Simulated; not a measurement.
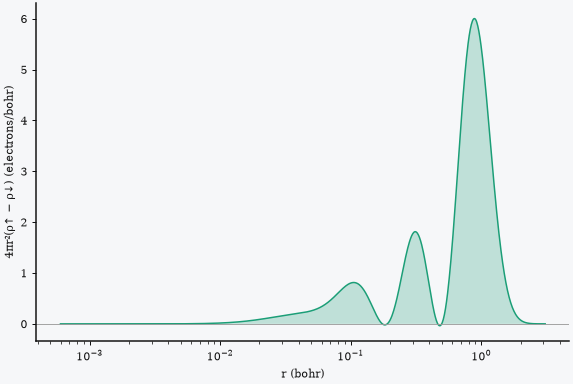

The polonium ion Po¹⁴⁺; electrons: [Kr] 4d10 4f14 5s2 5p5 5d3 (high spin). Level of theory: scalar-relativistic Kohn-Sham, PBE, spin-polarised, spherical densities, finite nucleus. Computed with the in-house radial solver.

The plot shows the radial spin density.

Q: Describe it and give its main numbers.

Answer: The curve integrates to 4 unpaired electrons, held by 5p (+1) and 5d (+3). Its largest value, 6.00 electrons/bohr, lies near r = 0.89 bohr. Regions of the opposite sign are negligible.

The run behind this took 0.2 s of wall time on one thread (processor not recorded).
